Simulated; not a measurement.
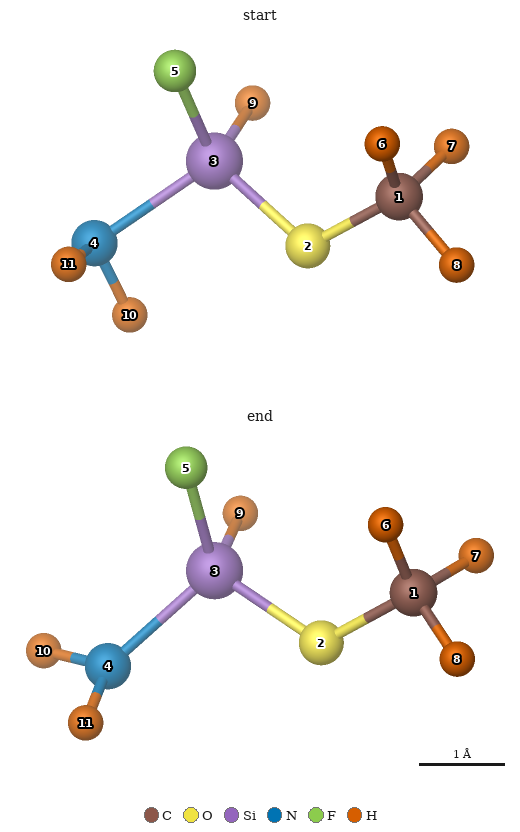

The structure of CH6FNOSi (coarse preliminary run) before (top) and after (bottom) a relaxation, at one scale.

The picture is a ball-and-stick view, seen at a tilt.

The start comes from a force field.

Theory: RKS PBE-D4/def2-SVP. Set-up: force threshold 0.03 eV/Å; at most 200 steps.

What changed between the two?

Answer. Over 20 accepted moves (25 points after the start) the energy falls by 0.679 eV. Largest force component: 4.4 eV/Å at the start, 0.019 eV/Å at the end. The line search rejected the trial steps at points 3, 6, 10, 16, 20 of the run, counted from 0. H10 moves most after the best rigid fit: 1.29 Å. Largest moves by element: H 1.29 Å, N 0.31 Å, C 0.21 Å, O 0.17 Å, F 0.15 Å, Si 0.10 Å. Among the contacts that change: N4–H11 0.939 → 1.021 Å, C1–O2 1.360 → 1.417 Å, O2–Si3 1.627 → 1.665 Å, Si3–F5 1.610 → 1.648 Å. Bond angles that change, for instance: Si3–N4–H10 100.7° → 121.3°, Si3–N4–H11 106.8° → 121.6°, N4–Si3–F5 103.2° → 115.3°.

Timing: the run behind this (11 atoms in its input) took 20 s on 4 threads (processor not recorded). The program was a development build.
